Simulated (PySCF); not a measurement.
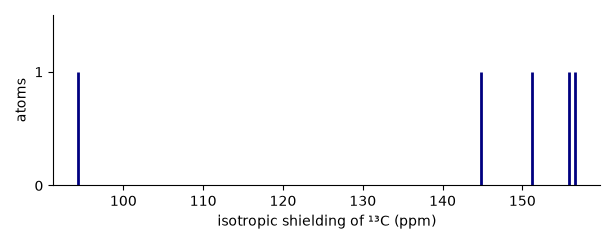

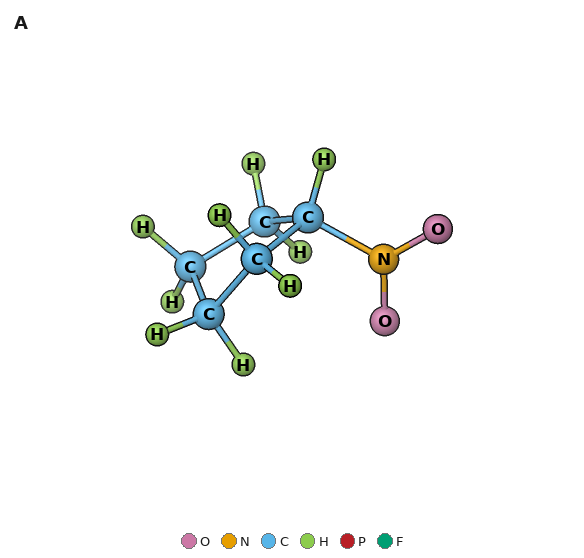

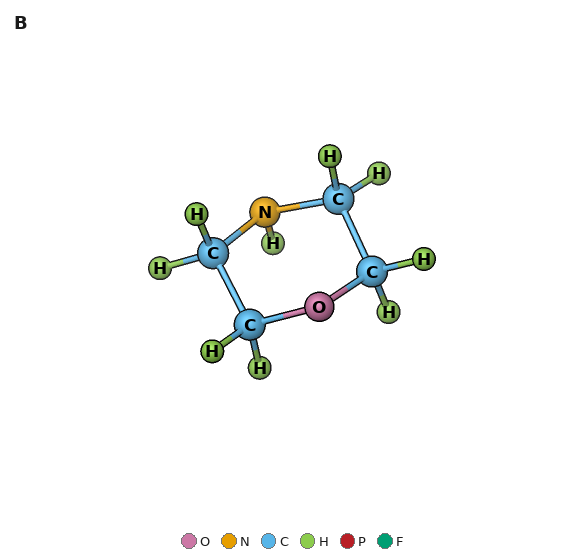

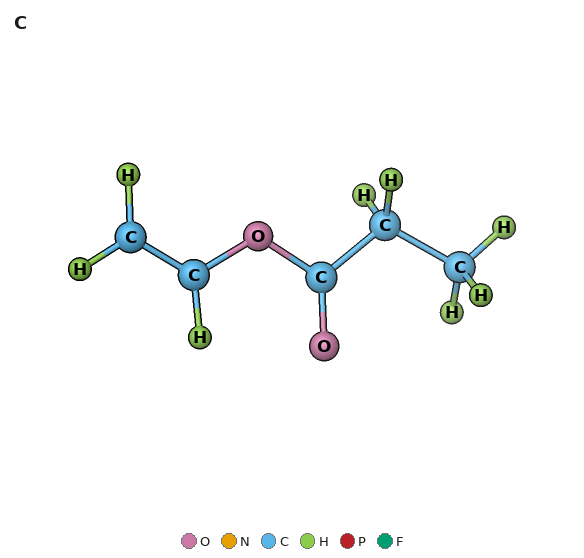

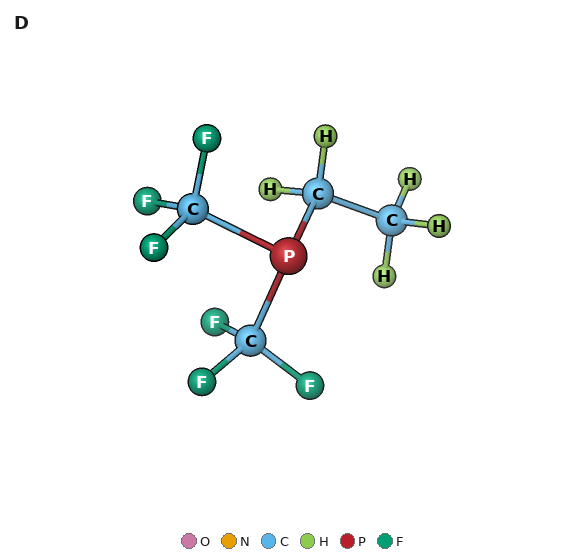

The sticks are computed shieldings of one of the molecules, for one fixed geometry (PBE0-D3(BJ)/def2-SVP) without averaging over rotations. Low shielding means a high chemical shift. Method: GIAO PBE0/pcSseg-1 NMR shielding, non-relativistic, IEF-PCM chloroform (PySCF 2.14.0).

**Which molecule gives this pattern?**

A, `O=[N+]([O-])C1CCCC1`. Its 5 C atoms give lines at 94.3, 144.8, 151.2, 155.9, 156.6 ppm.

Cost: 4 timed runs behind this (PBE0/pcSseg-1 NMR shielding; inputs of 15 to 17 atoms) took 14 to 38 s of wall time each, on one thread of various AMD EPYC, Arm Neoverse and Intel Xeon processors. The hosts were shared with other jobs, which can slow a run.
